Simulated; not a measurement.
# The potential across Cl/Ag(111)

A slab of Cl/Ag(111) between vacuum on both sides (PBE, 6 × 6 k-points in the plane). The curve is the electrostatic potential energy of an electron, averaged over planes parallel to the surface; zero is the Fermi level.

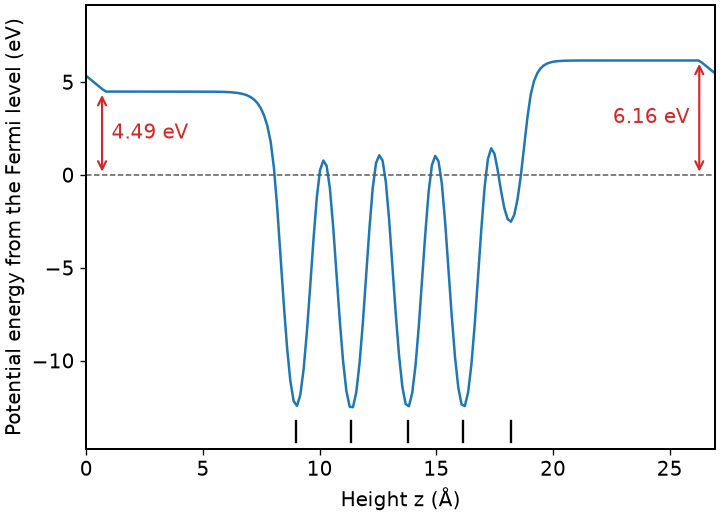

Away from the slab the potential is flat, and its height above the Fermi level is the work function: 6.16 eV on the upper face and 4.49 eV on the lower one. The difference of 1.67 eV is the step that the slab's dipole makes between its two sides. The kink at the cell's edge is the counter-step of the dipole correction. The ticks at the foot mark the five atomic layers, the adsorbate among them, 9.2 Å from the first to the last. There is one Cl atom to 14.5 Å² of surface. Cl sits on the upper face alone, in fcc hollows; whether it would rather sit elsewhere isn't told here. The lower face is bare. Near the atoms the curve depends on how their cores are smoothed; only its flat parts count here. With so few layers the work function can still change by about a tenth of an eV as the slab grows.

Values given without a source come from calculations.

Cost of the run (relaxation of atoms and DOS, PBE, Ag8Cl, 18 atoms, k-mesh 6×6×1, cutoff 420 eV): 5.8 min of wall time on 4 threads of Arm Neoverse V1, shared host.
